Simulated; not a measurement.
```xyz
9
charge 0, multiplicity 1
C     0.0754    1.3656   -0.8013
N     0.8114    0.2312   -0.2711
B    -0.2731   -2.3386    0.3843
B     0.3071   -0.9897    0.0425
H     0.4688    1.6616   -1.7779
H    -0.9703    1.0837   -0.9109
H     0.1443    2.2231   -0.1261
H    -0.7157   -3.3949    0.6538
H     1.7972    0.4159   -0.1384
```

What structure does this define?

The molecule is CH₅B₂N. The point group is Cs. Coordination: 1 C tetrahedral; 1 N trigonal planar; 2 B linear.

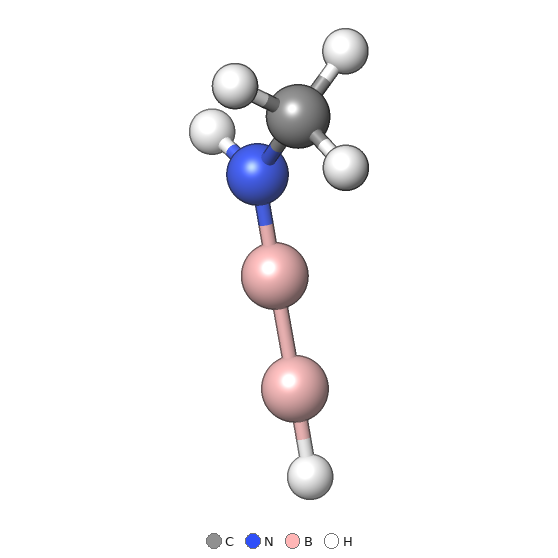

Figure made from data computed with an electronic-structure code.

Time and hardware: a run of the CCSD(T)/def2-TZVPP calculation behind this (9 atoms in its input) needed 55 s on 2 threads of Intel Xeon Platinum 8259CL. The host was shared, so the time is rough. The program was a development build.
